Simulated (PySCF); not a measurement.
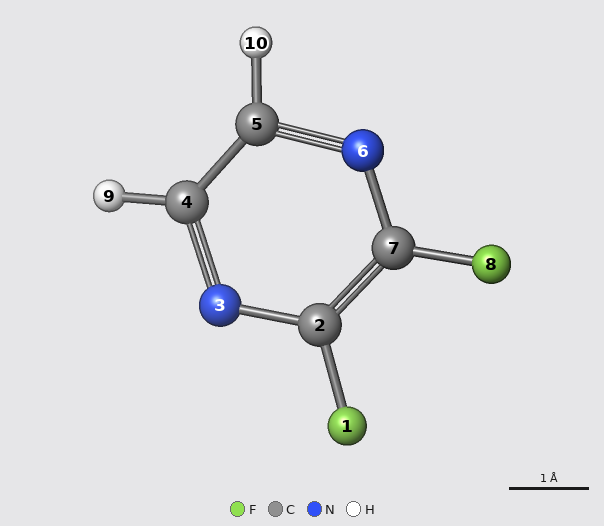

Geometry: a frame of a GFN2-xTB molecular-dynamics simulation, not a minimum.

Give the bond lengths.

```
  bond  length (Å)     order
 F1–C2       1.339    single
 C2–N3       1.323  aromatic
 C2–C7       1.400  aromatic
 N3–C4       1.388  aromatic
 C4–C5       1.390  aromatic
 C4–H9       1.071    single
 C5–N6       1.423  aromatic
C5–H10       1.042    single
 N6–C7       1.305  aromatic
 C7–F8       1.301    single
```

The PBE0/pcSseg-1 NMR shielding run behind this (10 atoms in its input) took 34 s of wall time on one thread (processor not recorded).
